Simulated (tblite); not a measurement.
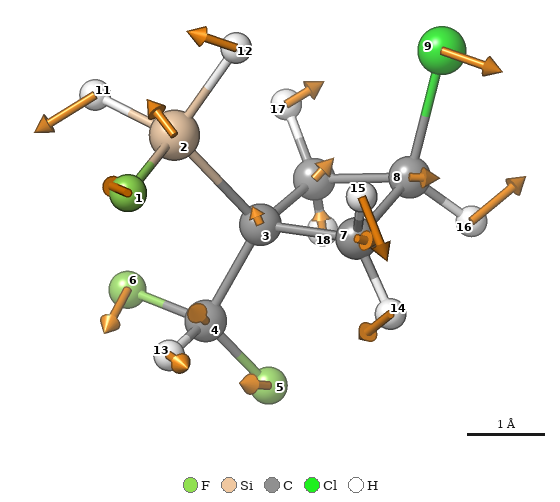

This is a relaxation of C₅H₈ClF₃Si. The starting structure is drawn; orange arrows show the displacements, magnified 5 times. The two geometries are superimposed by the best rigid fit.

The picture is a ball-and-stick view, seen at a tilt.

Theory: GFN2-xTB geometry optimisation, gas phase in tblite 0.8.0. 

Q: What happened in the run?

A: Over 54 geometry steps the energy falls by 52.8 kJ/mol. The atom that moves furthest after the best rigid fit is an H atom (0.20 Å). By element the largest moves are H 0.20 Å, F 0.18 Å, Cl 0.18 Å, Si 0.13 Å, C 0.11 Å. Among the contacts that change: F–Si 1.669 → 1.613 Å, C–C 1.492 → 1.546 Å, C–F 1.397 → 1.359 Å, C–Si 1.872 → 1.909 Å. Bond angles that change, for instance: H–Si–H 107.6° → 117.7°, Cl–C–H 115.2° → 106.6°, C–C–H 109.8° → 116.8°.

The GFN2-xTB geometry optimisation behind this (18 atoms in its input) took 0.87 s (wall time) on one thread of Arm Neoverse N1, with a peak memory of 0.18 GiB. The host was shared with other jobs, which can slow a run.
